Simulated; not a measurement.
Nudged elastic band, with input and output: BSiH$_{5}$F (part 1 of 2)

The run: nudged elastic band of BSiH$_{5}$F, multiplicity 2. Method and program: UKS B3LYP-D4/6-31G*.

The run did not end well. It belongs to a series of runs on one base structure; here: band between the two ends.

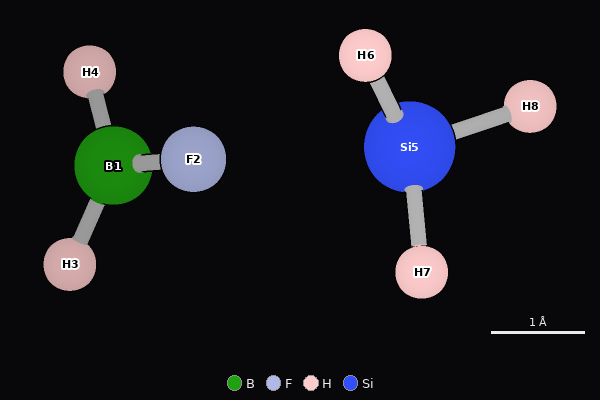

*The structure as given in the input (ball-and-stick view, seen at a tilt; atoms are numbered from 1 in the order of the input).*

The input
```yaml
crystal:
  periodic: [false, false, false]
  atoms:
    - { symbol: B, position_ang: [-0.00324, 0.005144, -0.660196] }
    - { symbol: F, position_ang: [-0.009841, -0.015699, 0.66414] }
    - { symbol: H, position_ang: [1.056855, 0.014652, -1.213284] }
    - { symbol: H, position_ang: [-1.057825, 0.013375, -1.223725] }
    - { symbol: Si, position_ang: [0.007241, -0.009443, 4.176643] }
    - { symbol: H, position_ang: [-0.762416, -1.192269, 4.655216] }
    - { symbol: H, position_ang: [1.414921, -0.069701, 4.661585] }
    - { symbol: H, position_ang: [-0.645696, 1.253941, 4.621821] }
magnetization:
  spin_polarized: true
  initial_magnetization: 1
basis:
  gaussian: { orbitals: "6-31G*" }
hamiltonian:
  xc: b3lyp
  dispersion: d4
neb:
  order_check: false
  images: 7
  f_tol: 0.03
  max_iterations: 60
  final_atoms:
    - { symbol: B, position_ang: [-0.0581813, -0.02410946, 0.7065159] }
    - { symbol: F, position_ang: [-1.30210293, -0.44281402, 0.3713235] }
    - { symbol: H, position_ang: [0.82880419, -0.84451478, 0.6691075] }
    - { symbol: H, position_ang: [0.15705255, 1.16405353, 0.6544765] }
    - { symbol: Si, position_ang: [0.06369383, 0.02576979, 2.99618813] }
    - { symbol: H, position_ang: [-0.18302568, -1.34586309, 3.50870416] }
    - { symbol: H, position_ang: [1.44657377, 0.48388825, 3.27529494] }
    - { symbol: H, position_ang: [-0.95281543, 0.98358979, 3.50058937] }
  initial_path:
    images:
      - { positions_ang: [[-0.00324, 0.005144, -0.660196], [-0.009841, -0.015699, 0.66414], [1.056855, 0.014652, -1.213284], [-1.057825, 0.013375, -1.223725], [0.007241, -0.009443, 4.176643], [-0.762416, -1.192269, 4.655216], [1.414921, -0.069701, 4.661585], [-0.645696, 1.253941, 4.621821]] }
      - { positions_ang: [[-0.00239274, 0.00457331, -0.49514648], [-0.00737336, -0.01163184, 0.8906051], [1.05031483, 0.01189988, -1.05869274], [-1.05094517, 0.01098522, -1.06656264], [0.00540219, -0.0076295, 3.99748185], [-0.75777402, -1.184436, 4.47782475], [1.40482656, -0.06925458, 4.48304065], [-0.6420593, 1.24549351, 4.45364951]] }
      - { positions_ang: [[-0.00154547, 0.00400262, -0.33009695], [-0.00490571, -0.00756468, 1.11707021], [1.04377466, 0.00914776, -0.90410149], [-1.04406533, 0.00859544, -0.90940028], [0.00356337, -0.00581601, 3.8183207], [-0.75313203, -1.176603, 4.3004335], [1.39473211, -0.06880816, 4.3044963], [-0.6384226, 1.23704602, 4.28547802]] }
      - { positions_ang: [[-0.00069821, 0.00343192, -0.16504743], [-0.00243807, -0.00349751, 1.34353531], [1.03723449, 0.00639564, -0.74951023], [-1.0371855, 0.00620566, -0.75223792], [0.00172456, -0.00400251, 3.63915955], [-0.74849005, -1.16877, 4.12304225], [1.38463767, -0.06836174, 4.12595195], [-0.6347859, 1.22859854, 4.11730653]] }
      - { positions_ang: [[0.00014905, 0.00286123, 2.09e-06], [2.958e-05, 0.00056965, 1.57000042], [1.03069433, 0.00364352, -0.59491897], [-1.03030566, 0.00381588, -0.59507557], [-0.00011425, -0.00218901, 3.4599984], [-0.74384807, -1.160937, 3.945651], [1.37454322, -0.06791532, 3.9474076], [-0.6311492, 1.22015105, 3.94913504]] }
      - { positions_ang: [[-0.01443353, -0.00388144, 0.17663054], [-0.32550355, -0.11027627, 1.27033119], [0.98022179, -0.20839606, -0.27891236], [-0.73346611, 0.29387529, -0.28268755], [0.01583777, 0.00480069, 3.34404583], [-0.60364247, -1.20716852, 3.83641429], [1.39255086, 0.07003557, 3.77937943], [-0.71156575, 1.16101073, 3.83699862]] }
      - { positions_ang: [[-0.02901612, -0.01062412, 0.35325899], [-0.65103668, -0.22112219, 0.97066196], [0.92974926, -0.42043563, 0.03709426], [-0.43662656, 0.58393471, 0.02970047], [0.03178979, 0.01179039, 3.22809326], [-0.46343687, -1.25340005, 3.72717758], [1.4105585, 0.20798646, 3.61135127], [-0.79198231, 1.10187042, 3.7248622]] }
      - { positions_ang: [[-0.04359871, -0.01736679, 0.52988745], [-0.9765698, -0.3319681, 0.67099273], [0.87927673, -0.63247521, 0.35310088], [-0.13978701, 0.87399412, 0.34208848], [0.04774181, 0.01878009, 3.1121407], [-0.32323128, -1.29963157, 3.61794087], [1.42856613, 0.34593735, 3.44332311], [-0.87239887, 1.0427301, 3.61272578]] }
      - { positions_ang: [[-0.0581813, -0.02410946, 0.7065159], [-1.30210293, -0.44281402, 0.3713235], [0.82880419, -0.84451478, 0.6691075], [0.15705255, 1.16405353, 0.6544765], [0.06369383, 0.02576979, 2.99618813], [-0.18302568, -1.34586309, 3.50870416], [1.44657377, 0.48388825, 3.27529494], [-0.95281543, 0.98358979, 3.50058937]] }
```

Hardware: 2 threads of Arm Neoverse V1, 24 GiB of memory available, shared host.

Launch command:
```bash
dft run input.yaml --threads 2 --pin off --max-ram 3072MiB --backend cpu --events-out ev --progress --plain --runs-dir out
```

Output
```
Engine: dft, aarch64-unknown-linux-gnu
Functional definition: B3LYP
  parameter a0 = 0.2
  parameter ax = 0.72
  parameter ac = 0.81
  exchange = (1 - a0 - ax)*slater_x + ax*b88_x + a0*exact_x
  correlation = (1 - ac)*vwn_rpa_c + ac*lyp_c
644 factors; integrals over basis functions are off by at most 7.3e-4 eV
mean field evaluation 1: about -11350.4915 eV, gradient 1.6e1 eV
mean field evaluation 2: about -11349.9231 eV, gradient 2.3e1 eV
mean field evaluation 4: about -11351.4897 eV, gradient 4.2e-1 eV
mean field evaluation 8: about -11351.5006 eV, gradient 2.1e-2 eV
mean field evaluation 16: about -11351.5006 eV, gradient 1.9e-5 eV
mean field -11351.50064804 eV, -417.1599544921 hartree, gradient 1.9e-5 eV, S^2 0.751382; 0 other end points of the search recorded, 0 dependent functions left out
the calculation of the forces begins
reference -11351.50091957 eV, -417.1599644704 hartree; 17, 16 occupied and 42, 43 virtual orbitals, 644 factors
644 factors; integrals over basis functions are off by at most 5.9e-4 eV
mean field -11351.67085904 eV, -417.1662096307 hartree, gradient 3.4e-5 eV, S^2 0.751997; 0 other end points of the search recorded, 0 dependent functions left out
[... from here on the field's lines of each further geometry are left out, up to the last ...]
NEB iter   1: max|band force component| = 6.450e1 eV/Å  barrier→ = 18.6530 eV  barrier← = 18.8867 eV  Δτ_max = 0.2000 Å  (317 SCF iters)
NEB iter   2: max|band force component| = 1.349e1 eV/Å  barrier→ = 4.0509 eV  barrier← = 4.2845 eV  Δτ_max = 0.2000 Å  (230 SCF iters)
NEB iter   3: max|band force component| = 8.189e0 eV/Å  barrier→ = 1.7909 eV  barrier← = 2.0246 eV  Δτ_max = 0.2000 Å  (230 SCF iters)
NEB iter   4: max|band force component| = 7.397e0 eV/Å  barrier→ = 1.6570 eV  barrier← = 1.8906 eV  Δτ_max = 0.2000 Å  (236 SCF iters)
NEB iter   5: max|band force component| = 1.275e0 eV/Å  barrier→ = 1.5196 eV  barrier← = 1.7533 eV  Δτ_max = 0.1992 Å  (230 SCF iters)
NEB iter   6: max|band force component| = 1.303e0 eV/Å  barrier→ = 1.5005 eV  barrier← = 1.7342 eV  Δτ_max = 0.1007 Å  (228 SCF iters)
NEB iter   7: max|band force component| = 1.097e0 eV/Å  barrier→ = 1.5090 eV  barrier← = 1.7427 eV  Δτ_max = 0.1015 Å  (230 SCF iters)
NEB iter   8: max|band force component| = 5.795e-1 eV/Å  barrier→ = 1.5753 eV  barrier← = 1.8090 eV  CI = image 4  Δτ_max = 0.2000 Å  (222 SCF iters)
NEB iter   9: max|band force component| = 6.085e-1 eV/Å  barrier→ = 1.6043 eV  barrier← = 1.8379 eV  CI = image 4  Δτ_max = 0.2000 Å  (228 SCF iters)
NEB iter  10: max|band force component| = 8.211e-1 eV/Å  barrier→ = 1.5827 eV  barrier← = 1.8163 eV  CI = image 4  Δτ_max = 0.1005 Å  (221 SCF iters)
NEB iter  11: max|band force component| = 7.608e-1 eV/Å  barrier→ = 1.5841 eV  barrier← = 1.8178 eV  CI = image 4  Δτ_max = 0.1017 Å  (218 SCF iters)
NEB iter  12: max|band force component| = 1.221e0 eV/Å  barrier→ = 1.6158 eV  barrier← = 1.8495 eV  CI = image 4  Δτ_max = 0.0998 Å  (215 SCF iters)
NEB iter  13: max|band force component| = 2.063e0 eV/Å  barrier→ = 1.5926 eV  barrier← = 1.8263 eV  CI = image 4  Δτ_max = 0.1005 Å  (223 SCF iters)
NEB iter  14: max|band force component| = 1.106e0 eV/Å  barrier→ = 1.5890 eV  barrier← = 1.8227 eV  CI = image 4  Δτ_max = 0.1970 Å  (215 SCF iters)
NEB iter  15: max|band force component| = 1.189e0 eV/Å  barrier→ = 1.5529 eV  barrier← = 1.7866 eV  CI = image 4  Δτ_max = 0.2000 Å  (219 SCF iters)
NEB iter  16: max|band force component| = 2.604e0 eV/Å  barrier→ = 1.4534 eV  barrier← = 1.6871 eV  CI = image 4  Δτ_max = 0.2000 Å  (232 SCF iters)
NEB iter  17: max|band force component| = 3.404e0 eV/Å  barrier→ = 1.3867 eV  barrier← = 1.6203 eV  CI = image 4  Δτ_max = 0.1990 Å  (215 SCF iters)
NEB iter  18: max|band force component| = 3.922e0 eV/Å  barrier→ = 1.4501 eV  barrier← = 1.6838 eV  CI = image 4  Δτ_max = 0.1978 Å  (192 SCF iters)
NEB iter  19: max|band force component| = 4.006e0 eV/Å  barrier→ = 1.4587 eV  barrier← = 1.6923 eV  CI = image 4  Δτ_max = 0.2000 Å  (194 SCF iters)
NEB iter  20: max|band force component| = 4.024e0 eV/Å  barrier→ = 1.1532 eV  barrier← = 1.3869 eV  CI = image 4  Δτ_max = 0.2000 Å  (186 SCF iters)
NEB iter  21: max|band force component| = 3.363e0 eV/Å  barrier→ = 0.7508 eV  barrier← = 0.9845 eV  CI = image 4  Δτ_max = 0.1981 Å  (184 SCF iters)
NEB iter  22: max|band force component| = 2.942e0 eV/Å  barrier→ = 0.5009 eV  barrier← = 0.7346 eV  CI = image 4  Δτ_max = 0.2000 Å  (181 SCF iters)
NEB iter  23: max|band force component| = 1.964e0 eV/Å  barrier→ = 0.3106 eV  barrier← = 0.5443 eV  CI = image 4  Δτ_max = 0.2000 Å  (179 SCF iters)
NEB iter  24: max|band force component| = 1.228e0 eV/Å  barrier→ = 0.1893 eV  barrier← = 0.4230 eV  CI = image 4  Δτ_max = 0.1982 Å  (179 SCF iters)
NEB iter  25: max|band force component| = 2.714e0 eV/Å  barrier→ = 0.3365 eV  barrier← = 0.5702 eV  CI = image 5  Δτ_max = 0.1009 Å  (182 SCF iters)
NEB iter  26: max|band force component| = 1.415e0 eV/Å  barrier→ = 0.1074 eV  barrier← = 0.3411 eV  CI = image 4  Δτ_max = 0.2000 Å  (185 SCF iters)
NEB iter  27: max|band force component| = 8.701e-1 eV/Å  barrier→ = 0.0505 eV  barrier← = 0.2842 eV  CI = image 4  Δτ_max = 0.1993 Å  (192 SCF iters)
NEB iter  28: max|band force component| = 1.642e0 eV/Å  barrier→ = -0.0047 eV  barrier← = 0.2289 eV  CI = image 2  Δτ_max = 0.0999 Å  (183 SCF iters)
NEB iter  29: max|band force component| = 6.170e-1 eV/Å  barrier→ = 0.0102 eV  barrier← = 0.2439 eV  CI = image 4  Δτ_max = 0.1946 Å  (179 SCF iters)
NEB iter  30: max|band force component| = 1.832e0 eV/Å  barrier→ = -0.0145 eV  barrier← = 0.2191 eV  CI = image 2  Δτ_max = 0.2000 Å  (183 SCF iters)
NEB iter  31: max|band force component| = 7.536e-1 eV/Å  barrier→ = 0.0372 eV  barrier← = 0.2709 eV  CI = image 4  Δτ_max = 0.1573 Å  (175 SCF iters)
NEB iter  32: max|band force component| = 7.932e-1 eV/Å  barrier→ = -0.0124 eV  barrier← = 0.2212 eV  CI = image 4  Δτ_max = 0.2000 Å  (173 SCF iters)
NEB iter  33: max|band force component| = 1.534e0 eV/Å  barrier→ = 0.1247 eV  barrier← = 0.3584 eV  CI = image 3  Δτ_max = 0.1004 Å  (187 SCF iters)
NEB iter  34: max|band force component| = 1.474e0 eV/Å  barrier→ = 0.0762 eV  barrier← = 0.3098 eV  CI = image 5  Δτ_max = 0.0502 Å  (186 SCF iters)
NEB iter  35: max|band force component| = 1.043e0 eV/Å  barrier→ = 0.0185 eV  barrier← = 0.2522 eV  CI = image 5  Δτ_max = 0.1005 Å  (175 SCF iters)
NEB iter  36: max|band force component| = 4.517e-1 eV/Å  barrier→ = -0.0186 eV  barrier← = 0.2151 eV  CI = image 4  Δτ_max = 0.1553 Å  (183 SCF iters)
NEB iter  37: max|band force component| = 8.117e-1 eV/Å  barrier→ = -0.0242 eV  barrier← = 0.2094 eV  CI = image 3  Δτ_max = 0.1970 Å  (182 SCF iters)
NEB iter  38: max|band force component| = 5.027e-1 eV/Å  barrier→ = -0.0190 eV  barrier← = 0.2147 eV  CI = image 4  Δτ_max = 0.1745 Å  (184 SCF iters)
NEB iter  39: max|band force component| = 1.101e0 eV/Å  barrier→ = -0.0298 eV  barrier← = 0.2039 eV  CI = image 3  Δτ_max = 0.1994 Å  (179 SCF iters)
NEB iter  40: max|band force component| = 9.305e-1 eV/Å  barrier→ = 0.0218 eV  barrier← = 0.2555 eV  CI = image 4  Δτ_max = 0.1692 Å  (184 SCF iters)
NEB iter  41: max|band force component| = 1.537e0 eV/Å  barrier→ = 0.1762 eV  barrier← = 0.4099 eV  CI = image 6  Δτ_max = 0.0847 Å  (189 SCF iters)
NEB iter  42: max|band force component| = 1.420e0 eV/Å  barrier→ = 0.1689 eV  barrier← = 0.4026 eV  CI = image 4  Δτ_max = 0.1703 Å  (176 SCF iters)
NEB iter  43: max|band force component| = 3.737e-1 eV/Å  barrier→ = -0.0169 eV  barrier← = 0.2168 eV  CI = image 4  Δτ_max = 0.2000 Å  (184 SCF iters)
NEB iter  44: max|band force component| = 1.516e0 eV/Å  barrier→ = -0.0006 eV  barrier← = 0.2330 eV  CI = image 5  Δτ_max = 0.0998 Å  (182 SCF iters)
NEB iter  45: max|band force component| = 7.412e-1 eV/Å  barrier→ = -0.0062 eV  barrier← = 0.2275 eV  CI = image 4  Δτ_max = 0.1999 Å  (179 SCF iters)
NEB iter  46: max|band force component| = 7.909e-1 eV/Å  barrier→ = 0.0072 eV  barrier← = 0.2409 eV  CI = image 4  Δτ_max = 0.1535 Å  (179 SCF iters)
NEB iter  47: max|band force component| = 1.780e0 eV/Å  barrier→ = -0.0002 eV  barrier← = 0.2334 eV  CI = image 6  Δτ_max = 0.1795 Å  (177 SCF iters)
NEB iter  48: max|band force component| = 1.146e0 eV/Å  barrier→ = 0.1380 eV  barrier← = 0.3717 eV  CI = image 4  Δτ_max = 0.1997 Å  (181 SCF iters)
NEB iter  49: max|band force component| = 2.255e0 eV/Å  barrier→ = 0.3194 eV  barrier← = 0.5531 eV  CI = image 6  Δτ_max = 0.1028 Å  (185 SCF iters)
NEB iter  50: max|band force component| = 1.428e0 eV/Å  barrier→ = 0.0735 eV  barrier← = 0.3072 eV  CI = image 6  Δτ_max = 0.1983 Å  (189 SCF iters)
NEB iter  51: max|band force component| = 1.496e0 eV/Å  barrier→ = 0.2835 eV  barrier← = 0.5172 eV  CI = image 4  Δτ_max = 0.2000 Å  (185 SCF iters)
NEB iter  52: max|band force component| = 9.028e-1 eV/Å  barrier→ = 0.0295 eV  barrier← = 0.2632 eV  CI = image 4  Δτ_max = 0.1990 Å  (187 SCF iters)
NEB iter  53: max|band force component| = 2.829e-1 eV/Å  barrier→ = -0.0210 eV  barrier← = 0.2127 eV  CI = image 4  Δτ_max = 0.0764 Å  (188 SCF iters)
NEB iter  54: max|band force component| = 1.790e-1 eV/Å  barrier→ = -0.0334 eV  barrier← = 0.2003 eV  CI = image 4  Δτ_max = 0.1820 Å  (170 SCF iters)
NEB iter  55: max|band force component| = 1.319e0 eV/Å  barrier→ = -0.0304 eV  barrier← = 0.2032 eV  CI = image 6  Δτ_max = 0.0898 Å  (173 SCF iters)
NEB iter  56: max|band force component| = 2.574e-1 eV/Å  barrier→ = -0.0282 eV  barrier← = 0.2055 eV  CI = image 4  Δτ_max = 0.1826 Å  (172 SCF iters)
NEB iter  57: max|band force component| = 1.592e0 eV/Å  barrier→ = 0.1580 eV  barrier← = 0.3917 eV  CI = image 2  Δτ_max = 0.0914 Å  (183 SCF iters)
NEB iter  58: max|band force component| = 1.423e0 eV/Å  barrier→ = 0.0867 eV  barrier← = 0.3203 eV  CI = image 5  Δτ_max = 0.0908 Å  (185 SCF iters)
NEB iter  59: max|band force component| = 5.146e-1 eV/Å  barrier→ = -0.0155 eV  barrier← = 0.2182 eV  CI = image 4  Δτ_max = 0.1821 Å  (189 SCF iters)
the calculation of the forces begins
reference -11351.49841592 eV, -417.1598724632 hartree; 17, 16 occupied and 42, 43 virtual orbitals, 644 factors
these checks for a lower state are left out or cut short: starts, cluster_reference, orbital_swaps, neighbouring_geometries, increment
644 factors; integrals over basis functions are off by at most 5.8e-4 eV
mean field -11351.52720897 eV, -417.1609305881 hartree, gradient 2.5e-5 eV, S^2 0.751447; 0 other end points of the search recorded, 0 dependent functions left out
the calculation of the forces begins
reference -11351.52744809 eV, -417.1609393758 hartree; 17, 16 occupied and 42, 43 virtual orbitals, 644 factors
NEB iter  60: max|band force component| = 1.106e0 eV/Å  barrier→ = -0.0212 eV  barrier← = 0.2124 eV  CI = image 6  Δτ_max = 0.1819 Å  (182 SCF iters)
```

The B3LYP-D4/6-31G* path search behind this (8 atoms in its input) lasted 9.7 min of wall time on 2 threads of Arm Neoverse V1. The machine was shared, so the time is rough. The program was a development build.
